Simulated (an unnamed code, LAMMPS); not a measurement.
# In2O3 with crystalline order left by the classical run (100 atoms): a short ab initio trajectory, part 3 of 3

Wanted: a short trajectory of In2O3 with crystalline order left by the classical run (100 atoms) with its pair distributions.

unnamed code; Kohn-Sham DFT, RPBE, PAW (set soft_2), plane waves.

The cell: 40 In and 60 O. The quench rate of 20 K/ps far exceeds what a furnace or splat quench reaches. The network of bonds at the start is that of the classical potential that made the cell. The Brillouin zone is sampled at Γ only, in a cell whose shortest periodic width is 11 Å.

So far. Step 4 (Dynamics started at 900 K): Over the second half of 90 fs the temperature averages 455 K, rising from about 396 to 513 K (means over the first and last quarter of that half). The conserved energy stays within 0.080 meV/atom, peak to peak. From first frame to last In has the largest mean square displacement, 0.050 Å² at the end; the farthest move is 0.53 Å. The mean temperature of 455 K lies well off the 900 K of the input, so the thermostat hasn't yet brought the run to equilibrium.

### 6. Single point at the last frame

The last frame is solved again with fuller output, to read the electronic structure of a thermally displaced geometry.

input.yaml

```yaml
crystal:
  lattice:
    - [11.2005, 0.0, 0.0]
    - [0.0, 11.2005, 0.0]
    - [0.0, 0.0, 11.2005]
  atoms:
    - { symbol: In, position: [0.37416, 0.35092, 0.89429] }
    - { symbol: In, position: [0.39402, 0.44431, 0.40239] }
    - { symbol: In, position: [0.13132, 0.53654, 0.45971] }
    - { symbol: In, position: [0.87617, 0.54372, 0.064] }
    - { symbol: In, position: [0.63503, 0.38541, 0.10904] }
    - { symbol: In, position: [0.91205, 0.57542, 0.70475] }
    - { symbol: In, position: [0.67274, 0.50465, 0.4397] }
    - { symbol: In, position: [0.94647, 0.13887, 0.06729] }
    - { symbol: In, position: [0.85131, 0.85011, 0.96955] }
    - { symbol: In, position: [0.61092, 0.64124, 0.96155] }
    - { symbol: In, position: [0.87921, 0.32163, 0.27828] }
    - { symbol: In, position: [0.62243, 0.45347, 0.75386] }
    - { symbol: In, position: [0.45533, 0.95741, 0.90919] }
    - { symbol: In, position: [0.16814, 0.10951, 0.83613] }
    - { symbol: In, position: [0.87316, 0.2419, 0.6007] }
    - { symbol: In, position: [0.16852, 0.90966, 0.04695] }
    - { symbol: In, position: [0.16729, 0.82246, 0.74646] }
    - { symbol: In, position: [0.35297, 0.01275, 0.59116] }
    - { symbol: In, position: [0.61758, 0.22191, 0.36653] }
    - { symbol: In, position: [0.40576, 0.93563, 0.26196] }
    - { symbol: In, position: [0.42406, 0.73919, 0.48988] }
    - { symbol: In, position: [0.14997, 0.30059, 0.62102] }
    - { symbol: In, position: [0.43807, 0.26933, 0.62786] }
    - { symbol: In, position: [0.92666, 0.33093, 0.8726] }
    - { symbol: In, position: [0.88259, 0.72319, 0.46935] }
    - { symbol: In, position: [0.14635, 0.18769, 0.37842] }
    - { symbol: In, position: [0.63179, 0.79076, 0.72417] }
    - { symbol: In, position: [0.9097, 0.93798, 0.66729] }
    - { symbol: In, position: [0.13696, 0.61769, 0.94459] }
    - { symbol: In, position: [0.89054, 0.96459, 0.30418] }
    - { symbol: In, position: [0.36364, 0.5665, 0.70162] }
    - { symbol: In, position: [0.14642, 0.88378, 0.43622] }
    - { symbol: In, position: [0.37331, 0.56718, 0.10561] }
    - { symbol: In, position: [0.67116, 0.71273, 0.24993] }
    - { symbol: In, position: [0.14811, 0.71232, 0.23031] }
    - { symbol: In, position: [0.36465, 0.18418, 0.12721] }
    - { symbol: In, position: [0.14007, 0.40986, 0.16995] }
    - { symbol: In, position: [0.63839, 0.03099, 0.15282] }
    - { symbol: In, position: [0.6464, 0.99279, 0.52203] }
    - { symbol: In, position: [0.68157, 0.10403, 0.83077] }
    - { symbol: O, position: [0.27359, 0.92691, 0.86434] }
    - { symbol: O, position: [0.47101, 0.53326, 0.85739] }
    - { symbol: O, position: [0.97073, 0.1415, 0.26381] }
    - { symbol: O, position: [0.56329, 0.85556, 0.19454] }
    - { symbol: O, position: [0.05136, 0.59409, 0.12815] }
    - { symbol: O, position: [0.49967, 0.1199, 0.24336] }
    - { symbol: O, position: [0.47358, 0.92354, 0.45334] }
    - { symbol: O, position: [0.28741, 0.79788, 0.34578] }
    - { symbol: O, position: [0.74721, 0.84436, 0.57701] }
    - { symbol: O, position: [0.44708, 0.36817, 0.0969] }
    - { symbol: O, position: [0.07364, 0.99062, 0.72099] }
    - { symbol: O, position: [0.81972, 0.97797, 0.10705] }
    - { symbol: O, position: [0.83189, 0.18083, 0.90956] }
    - { symbol: O, position: [0.07054, 0.25494, 0.78596] }
    - { symbol: O, position: [0.5367, 0.98704, 0.72887] }
    - { symbol: O, position: [0.71229, 0.05071, 0.35265] }
    - { symbol: O, position: [0.34131, 0.98528, 0.10493] }
    - { symbol: O, position: [0.5618, 0.6498, 0.38844] }
    - { symbol: O, position: [0.72041, 0.247, 0.19527] }
    - { symbol: O, position: [0.25634, 0.84368, 0.58878] }
    - { symbol: O, position: [0.96159, 0.74705, 0.66639] }
    - { symbol: O, position: [0.05423, 0.68536, 0.40149] }
    - { symbol: O, position: [0.81369, 0.56824, 0.52466] }
    - { symbol: O, position: [0.08733, 0.89808, 0.22821] }
    - { symbol: O, position: [0.30741, 0.58049, 0.51468] }
    - { symbol: O, position: [0.77949, 0.91538, 0.82069] }
    - { symbol: O, position: [0.71021, 0.62771, 0.77901] }
    - { symbol: O, position: [0.56455, 0.8025, 0.90649] }
    - { symbol: O, position: [0.31752, 0.38528, 0.72353] }
    - { symbol: O, position: [0.48983, 0.69114, 0.65403] }
    - { symbol: O, position: [0.71766, 0.45925, 0.96424] }
    - { symbol: O, position: [0.26571, 0.72546, 0.06966] }
    - { symbol: O, position: [0.22733, 0.45626, 0.99504] }
    - { symbol: O, position: [0.78195, 0.31447, 0.44783] }
    - { symbol: O, position: [0.53973, 0.44544, 0.57918] }
    - { symbol: O, position: [0.23229, 0.25204, 0.22373] }
    - { symbol: O, position: [0.96575, 0.33713, 0.08226] }
    - { symbol: O, position: [0.27488, 0.52371, 0.27126] }
    [... 16 atom lines left out ...]
    - { symbol: O, position: [0.55867, 0.27297, 0.78435] }
    - { symbol: O, position: [0.95373, 0.5413, 0.88265] }
    - { symbol: O, position: [0.19442, 0.63915, 0.77405] }
    - { symbol: O, position: [0.52595, 0.14548, 0.52465] }
    - { symbol: O, position: [0.04555, 0.47247, 0.61334] }
    - { symbol: O, position: [0.09263, 0.07392, 0.99834] }
kpoints:
  mp_grid: { grid: [1, 1, 1] }
hamiltonian:
  xc: rpbe
scf:
  occupations: { method: fermi_dirac, width: 0.025 }
output:
  forces: true
  stress: true
  populations: true
  dos:
    method: { smearing: { sigma: 0.15 } }
    de: 0.1
    projected: { site_lists: { In: [In], O: [O] } }
  eigenvalues: true
  write_density: true
  write_potential: true
  volumetric_format: npy
```

Command:

```console
dft run input.yaml --threads 4 --pin off --max-ram 8192MiB --backend cpu --events-out ev --progress --plain --runs-dir out
```

Numbers of over 12 decimals in the logs are rounded to 6 here.

Output:

```text
[...]
Crystal: 100 atoms, lattice volume = 1405.116 Å³
Basis set: ecut = 420 eV, 27609 PW (Γ), exchange–correlation on 150×150×150 points (8 copies of the dense FFT grid, shifted against one another)
Bands: 540, of which v1, the nominal top of the filled ones, is band 440 counted from 1 (439 counted from 0)
Symmetry: 1 space group operations
[...]
k-points: 1
[...]
SCF iter   1: F=—  HF=-258389.399763 eV  |F-HF|=—  |Δ(HF+E_count)|=         —  Δρ=5.90e-3  dr2=4.72e-1  ethr=1.77e-3  ⟨swp⟩=6.0  Hψ=2000  notcnv=0  defer=1
[...]
SCF iter  11: F=-258389.307447 eV  HF=-258389.307447 eV  |F-HF|=2.61e-8  |Δ(HF+E_count)|=   4.17e-7  Δρ=2.02e-6  dr2=5.67e-8  ethr=1.14e-11  ⟨swp⟩=15.0  Hψ=4252  notcnv=0
SCF 1 converged in 11 iterations: F = -258389.307447 eV  dr2 = 5.67e-8
[...]
SCF converged after 11 iterations
Free energy (F): -258389.307447 eV
[...]
Internal energy: -258389.307441 eV  (E = F + TS)
E sigma→0 (E₀):  -258389.307444 eV
Entropy (-TS):   -0.000006 eV (-0.000 meV/atom)
Fermi energy:    8.203997 eV
[...]
--- Forces (eV/Å), atoms counted from 1 ---
  atom   1  In     0.64768186     0.29217943     1.78422583
  atom   2  In    -0.32796438     0.40873846    -0.21010481
  atom   3  In    -0.66385737    -1.56663845     0.42619729
  atom   4  In    -0.61953823     0.38231050    -0.06300304
  atom   5  In    -0.84139267     0.73000897     1.18160667
  atom   6  In    -1.12349386    -0.79007502    -0.06003690
  atom   7  In    -0.86686521    -1.74910679    -0.30866742
  atom   8  In    -2.13823999     0.20491933     1.22559717
  atom   9  In     1.29166580    -0.31569358     0.61136605
  atom  10  In     0.84397529    -1.25833258     0.04627729
  atom  11  In    -0.27977675     0.30559689     0.37177027
  atom  12  In     1.64018238    -0.07716854     0.56230431
  atom  13  In    -1.06484948    -0.72464674     0.02028936
  atom  14  In     1.47859758    -0.62012081     0.08701393
[...]
atom  99  O      1.25439448    -0.88686699    -0.74380196
  atom 100  O      0.50952839    -0.61055370     0.13867924
  max |Σ_I F_I| component: 3.60e-5 eV/Å
--- Stress (GPa, compression-positive) ---
        1.360669       0.464189       0.413812
        0.464189       5.190375      -2.868957
        0.413812      -2.868957       5.509157
  P = ⅓ Tr σ = 4.0201 GPa (40.201 kbar)
--- Band table (eV) ---
[...]
--- Löwdin populations: 100 sites ---
  site symbol       q [e]
     0     In     11.8388
     1     In     11.8161
     2     In     11.8172
[...]
99      O      6.7751
  spilling = 0.003153 (of n_electrons = 880.000000)
```

Run time: 35 s. Hardware: 4 threads of Arm Neoverse V2, shared host; peak memory 2.2 GiB; 2.2 min of CPU time.

Read from the output:

| Item | Value |
| --- | --- |
| free energy | -258389.3074 eV |
| free energy per atom | -2583.8931 eV/atom |
| SCF cycles | 11 |
| pressure | 4.02 GPa |
| r.m.s. force component | 0.7407 eV/Å |
| longest force | 2.992 eV/Å |
| Fermi energy | 8.204 eV |
| gap (highest filled to lowest empty level) | 0.6179 eV |
| spilling of the projection | 0.003153 |

Neighbours are counted within 2.77 Å (O-In), the cutoffs taken from the dynamics.

Length of the force by element and coordination:

```
element  coordination  atoms  mean length of the force (eV/Å)  spread  least   most
     In           all     40                             1.44   0.552  0.507   2.99
     In             4      2                             1.66   0.201   1.46   1.86
     In             5      7                             1.47   0.689  0.565   2.47
     In             6     31                             1.41   0.528  0.507   2.99
      O           all     60                            0.976   0.461  0.234   2.39
      O             3     16                             1.10   0.476  0.296   2.17
      O             4     39                            0.976   0.455  0.234   2.39
      O             5      5                            0.586    0.09  0.466  0.707
```

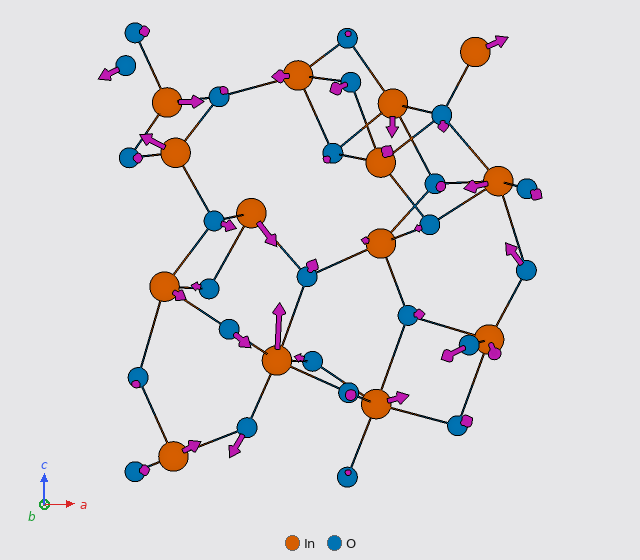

Forces as arrows; the longest in the cell is 2.99 eV/Å. Drawn is a slice 4 Å thick, seen along the normal of the ac plane. Bonds to atoms that aren't drawn are left out.

Löwdin charges by element and coordination (they lack the spilled electrons, 0.028 e an atom on average):

```
element  coordination  atoms  mean charge (e)  spread   least    most
     In           all     40             1.19  0.0213    1.15    1.23
     In             4      2             1.22  0.0011    1.21    1.22
     In             5      7             1.19  0.0197    1.16    1.22
     In             6     31             1.18  0.0205    1.15    1.23
      O           all     60           -0.744  0.0142  -0.775  -0.706
      O             3     16           -0.760  0.0108  -0.775  -0.741
      O             4     39           -0.738  0.0108  -0.765  -0.706
      O             5      5           -0.745  0.0062  -0.753  -0.735
```

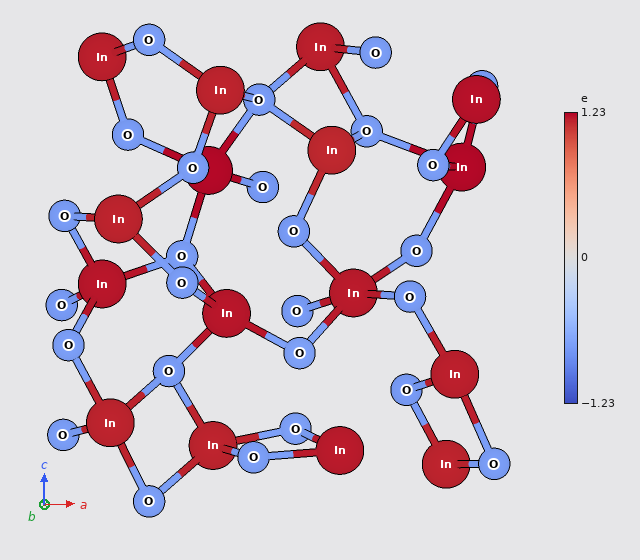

Atoms coloured by Löwdin charge. Drawn is a slice 5 Å thick, seen along the normal of the ac plane.

States in the cell by windows of 1 eV, zero at the Fermi level; the larger projections on atomic orbitals stand beside the total:

```
from (eV)  to (eV)  total   O p  In p  In s   O s   In d
      -18      -17   80.4   0.3   9.7   2.9  59.3    8.1
      -17      -16   32.7   0.1   3.9   0.6  24.9    3.2
      -16      -14    0.0   0.0   0.0   0.0   0.0    0.0
      -14      -13  119.3   2.5   0.4   0.1   0.6  115.7
      -13      -12  254.0   3.3   1.4   0.4   5.4  243.6
      -12      -11   26.6   0.4   0.4   0.2   3.7   22.0
      -11       -7    0.0   0.0   0.0   0.0   0.0    0.0
       -7       -6    1.3   0.8   0.1   0.4   0.0    0.0
       -6       -5   33.7  20.6   1.9   9.7   0.7    0.6
       -5       -4   38.0  23.9   3.0   8.6   1.7    0.7
       -4       -3   55.3  40.9   9.1   2.8   1.4    0.9
       -3       -2   68.8  56.9   8.5   1.0   0.9    1.1
       -2       -1   96.7  87.7   5.0   0.7   0.7    1.8
       -1        0   66.2  63.1   0.8   0.2   0.2    1.3
        0        1    2.0   0.3   0.0   1.2   0.4    0.0
        1        2    0.0   0.0   0.0   0.0   0.0    0.0
        2        3    7.9   2.9   1.4   2.4   1.1    0.0
        3        4   15.9   5.2   2.9   5.9   1.7    0.0
        4        5   28.0   8.5   4.8  11.9   2.3    0.1
```

Between -19 and -18 eV lie 7 more states.

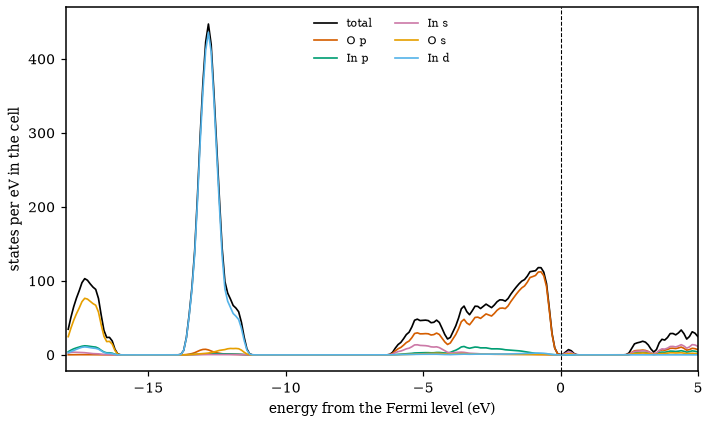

Total and projected density of states, with the broadening of the input.

The levels nearest the highest filled one (over half full), pooled over k-points and spins:

```
level less the highest filled one (eV)  occupation
                                -0.185           2
                                -0.177           2
                                -0.145           2
                                -0.130           2
                               -0.0907           2
                                     0           2
                                 0.618           0
                                  2.97           0
                                  3.05           0
                                  3.21           0
                                  3.30           0
                                  3.40           0
```

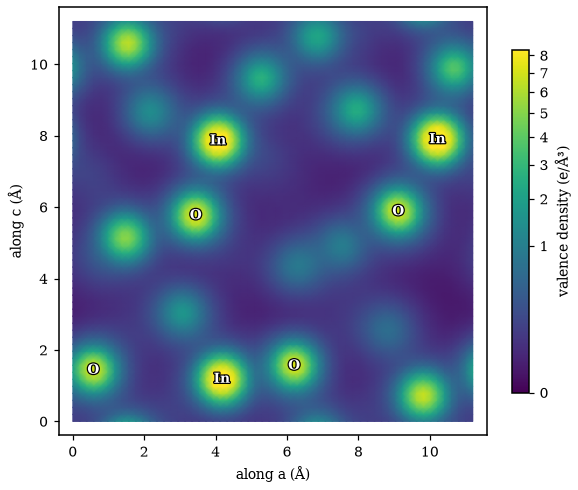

Valence density in the ac plane at fractional y = 0.580, with atoms of In and O within 0.2 Å of it. It is the smooth field of the valence electrons, not physical close to the nuclei. The colour scale is stretched toward low values.

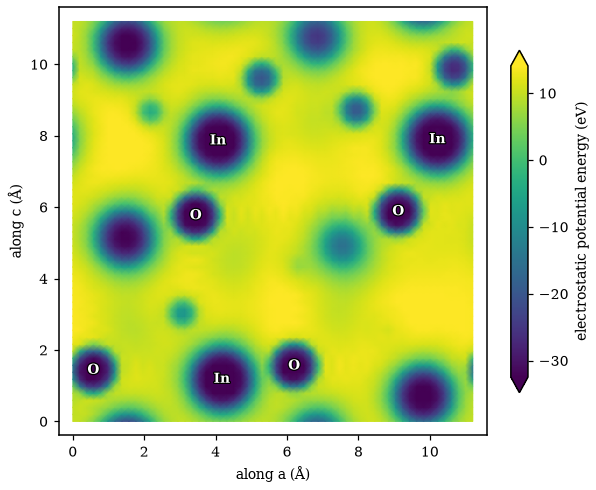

Electrostatic potential energy in the ac plane at fractional y = 0.580, with atoms of In and O within 0.2 Å of it. With pseudopotentials it is smooth inside the atoms' cores, unlike the true potential.

Mean Löwdin charges: In +1.19, O -0.74 e (they miss 0.32 % of the electrons, so they add up to more than the cell's charge). The largest share in the top eV of filled states is O p (95 % of the projected weight), and in the lowest eV of empty states In s (61 % of the projected weight).

A closer look about O55, which has 5 bonded neighbours where the commonest count for O is 4: 11 atoms, nearest first, numbered in the order of the input, with positions taken from that point.

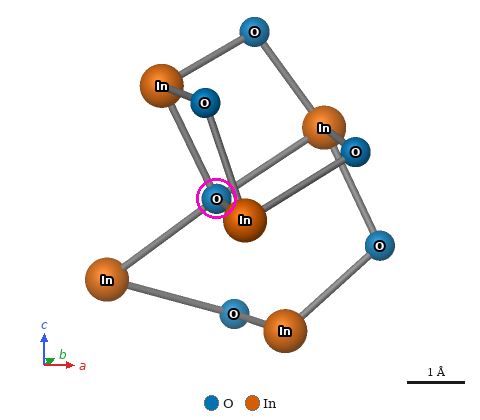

The atoms of the table, within 3.0 Å (arrows a, b, c point along x, y, z); some may hide others; the central atom is ringed.

```
atom      x      y      z  distance (Å)  bonds  Löwdin charge (e)     Fx     Fy  Fz (eV/Å)
 O55   0.00   0.00   0.00          0.00      5              -0.74  -0.28  -0.33      -0.24
In13  -0.91  -0.33   2.02          2.24      5               1.22  -1.06  -0.72       0.02
In40   1.62   1.31   1.14          2.38      6               1.21  -0.04  -0.04      -1.32
In27   1.07  -2.20  -0.05          2.44      6               1.19   0.42   0.86       0.54
In18  -2.06   0.29  -1.54          2.59      6               1.18   1.04  -0.83      -1.38
In39   1.23   0.06  -2.32          2.62      6               1.17  -0.48   0.14       0.08
 O68   0.31  -2.07   1.99          2.89      3              -0.77  -0.88   1.25      -0.53
 O98  -0.12   1.77  -2.29          2.90      4              -0.74   0.25   0.54      -0.59
 O66   2.72  -0.80   1.03          3.02      4              -0.74   0.11   0.45      -0.70
 O86   2.68   1.11  -0.89          3.04      4              -0.73   0.37   0.65      -0.21
 O94   0.44   1.00   2.84          3.05      3              -0.75   0.04   0.27       0.11
```

The column of bonds counts only the pairs O-In within 2.77 Å; other neighbours, such as metal atoms beside each other in a compound, aren't counted, and periodic images can show an atom twice.

### 7. Results

```json
{
 "mean temperature, second half": "455.3 K",
 "temperature swing, second half": "46.23 K",
 "mean pressure, second half": "4.196 GPa",
 "slope of the conserved energy against time, by least squares": "0.1711 meV/atom/ps",
 "free energy per atom": "-2583.8931 eV/atom",
 "pressure": "4.02 GPa",
 "r.m.s. force component": "0.7407 eV/Å",
 "gap (highest filled to lowest empty level)": "0.6179 eV",
 "wall time of the 3 DFT runs": "19 min"
}
```

**Reading.** Over the second half of 90 fs the temperature averages 455 K, rising from about 396 to 513 K (means over the first and last quarter of that half). The conserved energy stays within 0.080 meV/atom, peak to peak. The mean temperature of 455 K lies well off the 900 K of the input, so the thermostat hasn't yet brought the run to equilibrium. The count of bonds goes from 227 in the first frame to 229 in the last, by one set of cutoffs: 4 pairs passed out of them and 6 came within. The run spans 0.09 ps, too short for its means to be equilibrium values. With the cutoffs above, 78 % of In atoms have 6 and 65 % of O atoms have 4 bonded neighbours. The highest filled and lowest empty levels differ by 0.618 eV (at Γ alone); a semilocal functional tends to put such gaps too low. In a disordered cell it changes from sample to sample, and tail or defect levels can set it.

What to keep in mind: The network of bonds at the start is that of the classical potential that made the cell; in DFT 4 of its 227 bonded pairs passed out of the cutoffs and 6 came within them. The stress is far from hydrostatic: its diagonal is 1.4, 5.2, 5.5 GPa, compression counted positive. The pressure of 4.0 GPa is that of one thermal frame at a volume set beforehand, without the kinetic term.

[Logs are printed without paths, hosts, clocks, repeated set-up lines and the standing remarks that a program may print on its own settings, such as how far it seeks lower states.]

[Hosts, paths, dates, database ids (printed as entryN), source tags and the programs' standing remarks are cut or masked in the printed files.]
